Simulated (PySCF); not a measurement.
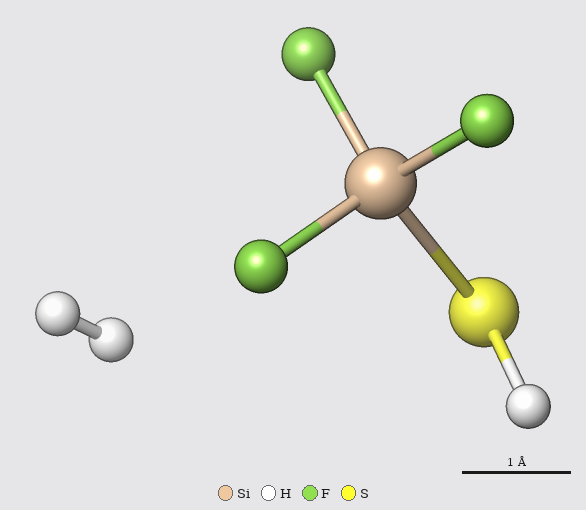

The picture shows a molecular structure as a ball-and-stick model.

Computed geometry: PBE0-D4/def2-TZVP optimisation. No frequency run is at hand to confirm it as a minimum.

### Which formula does it have?

F₃H₃SSi, 8 atoms: 3 fluorine, 3 hydrogen, 1 sulfur and 1 silicon. Judged by distances it falls into 2 fragments: F3HSSi, H2.

### How many bonds of each kind are drawn?

3 F–Si, 1 H–H, 1 S–Si, 1 S–H. Sticks follow a distance rule.

### How many sets of symmetry-equivalent atoms are there?

8: 1 Si, 1 H, 1 F, 1 F, 1 F, 1 H, 1 S, 1 H.

### Give the symmetry (Schoenflies symbol).

C1.

Run time: the PBE0-D4/def2-TZVP run behind this (8 atoms in its input) took 5.6 min of wall time on 4 threads of Arm Neoverse V2. The host was shared, so the time is rough.
